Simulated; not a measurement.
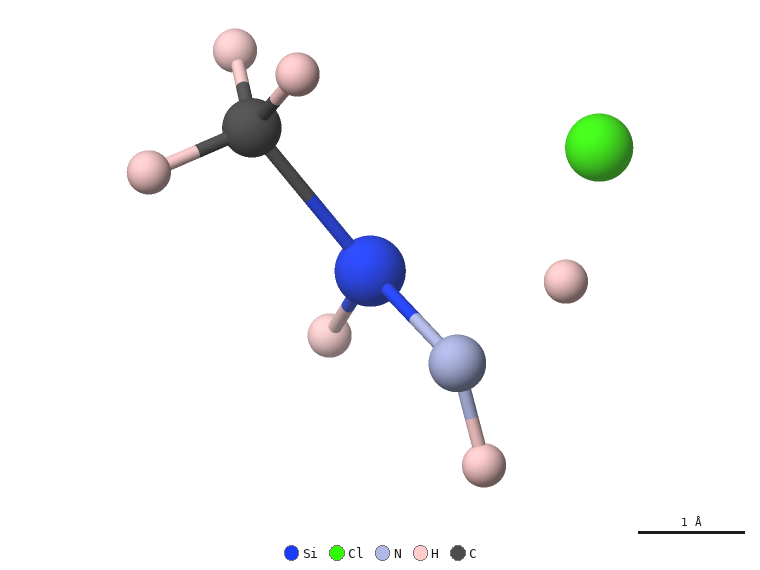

The picture shows the input geometry.

Input:

```yaml
crystal:
  periodic: [false, false, false]
  atoms:
    - {symbol: Si, position_ang: [-0.345975, 0.112839, -0.429857]}
    - {symbol: Cl, position_ang: [1.931241, 0.866302, -1.094429]}
    - {symbol: N, position_ang: [0.187749, -1.418791, -0.912868]}
    - {symbol: H, position_ang: [1.331139, -0.784059, -1.175084]}
    - {symbol: H, position_ang: [-1.332756, 0.893864, -1.229772]}
    - {symbol: C, position_ang: [-0.390398, 0.484581, 1.377490]}
    - {symbol: H, position_ang: [-0.167392, -1.807045, -1.784874]}
    - {symbol: H, position_ang: [-1.321235, 0.083847, 1.813347]}
    - {symbol: H, position_ang: [-0.355565, 1.567777, 1.562432]}
    - {symbol: H, position_ang: [0.463092, 0.000784, 1.873613]}
basis:
  gaussian: {orbitals: def2-SVP}
hamiltonian: {xc: pbe0, dispersion: d4}
saddle:
  f_tol: 0.04
  max_steps: 70
  order_check: false
  mode_guess:
    - [-0.9149, -0.3027, 0.2670]
    - [0.5735, -0.6361, -0.3129]
    - [-0.8573, -0.4759, 0.1966]
    - [1.1986, 1.4147, -0.1507]
    - [0.0000, 0.0000, 0.0000]
    - [0.0000, 0.0000, 0.0000]
    - [0.0000, 0.0000, 0.0000]
    - [0.0000, 0.0000, 0.0000]
    - [0.0000, 0.0000, 0.0000]
    - [0.0000, 0.0000, 0.0000]
```

What the program printed (its end):

```
mean field -23005.31673015 eV, -845.4297962692 hartree, gradient 1.1e-6 eV, S^2 0.000000; 0 other end points of the search recorded, 0 dependent functions left out
the calculation of the forces begins
reference -23005.31676237 eV, -845.4297974533 hartree; 25, 25 occupied and 69, 69 virtual orbitals, 991 factors
saddle step  38: F+E_penalty+E_count = -23005.43514005 eV  max|allowed force component| = 3.863e-2 eV/Å  curvature = -0.0182 eV/Å²  mode residual = 9.96e-2 eV/Å²  Δτ_max = 0.0514 Å  (20 rotations, 26 force calls, 371 SCF iters)  cluster: 3 rotations left out, max|force component along them| = 9.527e-8 eV/Å
Error: the saddle search stopped after 38 steps at a force within `saddle.f_tol`, on a geometry that it can call neither a saddle nor a minimum. The deciding curvature is -0.018 ± 0.007 eV/Å² (`saddle.curvature_tol` = 5.0e-2) with a residual of 9.96e-2 eV/Å² (`saddle.rotation.residual_tol` = 1.0e-1); the other curvature read beside it is +0.013 ± 0.029 eV/Å². A curvature within its tolerance of zero comes of noisy forces (tighten `saddle.dr2_threshold` and, under a hybrid functional on plane waves, `saddle.exx_energy_threshold`; in a Gaussian basis set `accuracy: high`), of a flat stretch of a valley (tighten `saddle.f_tol`), or of solves that end off the electron count, as they can under `cold` smearing where the levels leave a gap (set `scf.occupations.method` to `fixed`, `gaussian`, `fermi_dirac` or, not under a hybrid functional, `methfessel_paxton`). For a residual above its tolerance raise `saddle.rotation.max_rotations` and `saddle.rotation.max_unguided_rotations`, or loosen `saddle.rotation.residual_tol` where the forces' noise keeps it out of reach. The ± is a reading's asymmetry, taken as the error of a positive curvature. Such a curvature stays undecided where it or the other curvature read, less its own ±, is not over `saddle.curvature_tol`. A negative one must be confirmed at half of `saddle.amplitude`, with the atoms moved between the exchange–correlation grid's points (not under `hamiltonian.xc: hf`) and by an estimate at the nearby stationary point. Where `saddle.amplitude` is far under its default, raise it towards the default first. Otherwise see `saddle.amplitude`. From 27 of its steps this search moved with no negative curvature along its mode to follow. A search started from a geometry of this one does not count those moves and, where it converges, warns only of its own
F+E_penalty+E_count at the last step = -23005.43514005 eV
to start another search from the last step: its geometry and its mode (saddle.mode_guess, Cartesian):
  atoms:
    - { symbol: Si, position_ang: [-1.33362287, -0.24884842, -0.25686961] }
    - { symbol: Cl, position_ang: [4.45436654, 1.16460388, -1.58183320] }
    - { symbol: N, position_ang: [-0.79877591, -1.65658292, -0.81159460] }
    - { symbol: H, position_ang: [3.70313778, 0.16208960, -1.29343210] }
    - { symbol: H, position_ang: [-2.28460623, 0.69962351, -0.92301653] }
    - { symbol: C, position_ang: [-0.74597190, 0.37443809, 1.38967644] }
    - { symbol: H, position_ang: [-1.11379143, -2.00302150, -1.71579061] }
    - { symbol: H, position_ang: [-1.54407087, 0.30746023, 2.14655856] }
    - { symbol: H, position_ang: [-0.44469733, 1.43131446, 1.32089289] }
    - { symbol: H, position_ang: [0.10793221, -0.23097793, 1.72540676] }
  mode_guess:
    - [-0.16766575, -0.05308634, 0.03736464]
    - [0.55294391, 0.16848592, -0.16124246]
    - [-0.31491612, -0.12367344, 0.07685033]
    - [0.52003626, 0.23712911, -0.00969209]
    - [-0.04431076, 0.04597862, 0.00062862]
    - [-0.07711789, -0.04748175, 0.00488189]
    - [-0.32088216, -0.11250218, 0.07508208]
    - [-0.03193508, 0.02308716, 0.05881767]
    - [-0.03163154, -0.06441579, -0.06021362]
    - [-0.08452087, -0.07352131, -0.02247708]
```

The run did not converge.

Time and hardware: the run behind this (10 atoms in its input) lasted 1.8 min of wall time on 4 threads (processor not recorded). The program was a development build.
